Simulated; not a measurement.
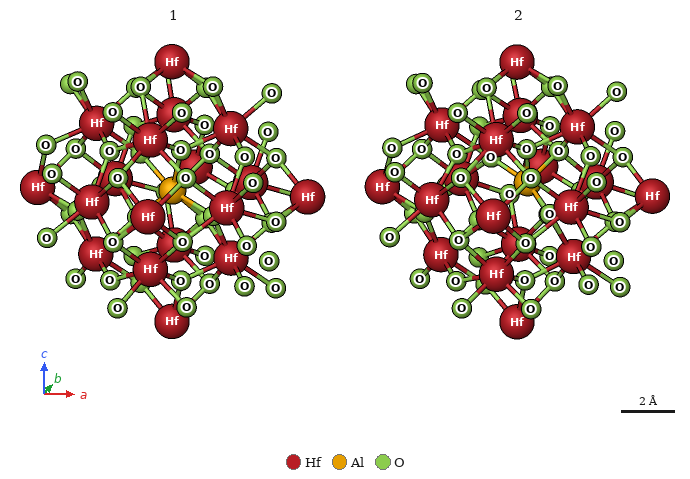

Two geometries of a defect cell of composition Hf31AlO63 (cell charge +2), drawn at one scale. One is the start of a relaxation, the other its converged end. A ball-and-stick model of the atoms within 5.8 Å of the atom that moves most (axes of the cell of the calculation (origin shifted)), seen slightly off an axis.

Method: DFT, PBEsol, PAW, plane waves. Set-up: plane-wave cutoff 420 eV; k-point mesh 1 × 1 × 1; mesh shifted by (0.25, 0.25, 0.25); collinear spin; atoms relaxed in a fixed cell; force threshold 0.03 eV/Å; at most 80 steps.

Q: Which one is relaxed?

A: Structure 2 is the relaxed one. Over 8 geometry steps the energy falls by 3.866 eV per cell of the calculation. Largest force component: 3.5 eV/Å at the start, 0.027 eV/Å at the end. The Al atom moves most: 0.51 Å along [2 1 2]. By element the largest moves are Al 0.51 Å, O 0.34 Å, Hf 0.22 Å. The lattice vectors keep their values. Near-neighbour distances that change, for instance: Al–O 2.223 → 2.799 Å, Hf–Hf 3.401 → 3.759 Å, Al–O 2.161 → 1.840 Å, Al–O 2.132 → 1.889 Å. Bond angles that change, for instance: O–Al–O 134.1° → 156.7°, O–Al–O 90.3° → 112.5°, O–Hf–O 160.9° → 143.1°. Cost: 23 s on 1 × NVIDIA H100 80GB HBM3 with 11 threads of AMD EPYC 7R13 Processor, peak memory 1.7 GiB.

Limits of the set-up: the cell is charged, on a uniform background, and energies carry no finite-size correction.
